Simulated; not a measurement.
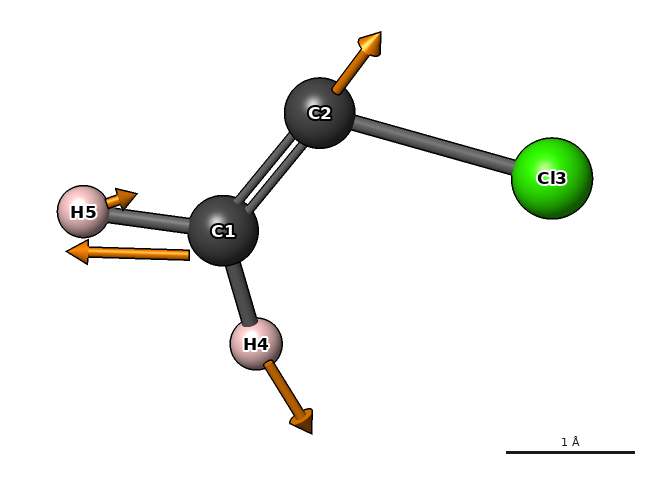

Arrows show the forces on the atoms, 0.6 Å of arrow for 1 eV/Å; forces under a tenth of the largest aren't drawn. State: charge −1, singlet. Level of theory: PBE0-D4/def2-TZVPPD.

> On which atom is the force largest, and how large is it?

On C1: 1.63 eV/Å.

List the force components in the frame of the picture (x right, y up, z towards the viewer), in eV/Å.

```
atom     Fx     Fy     Fz
  C1  −1.63   0.05  −0.02
  C2   0.59   0.79   0.62
 Cl3   0.04  −0.04  −0.12
  H4   0.58  −0.94  −0.46
  H5   0.42   0.14  −0.03
```

Timing: the PBE0-D4/def2-TZVPPD run behind this (5 atoms in its input) needed 1 s of wall time on 4 threads (processor not recorded). The program was a development build.
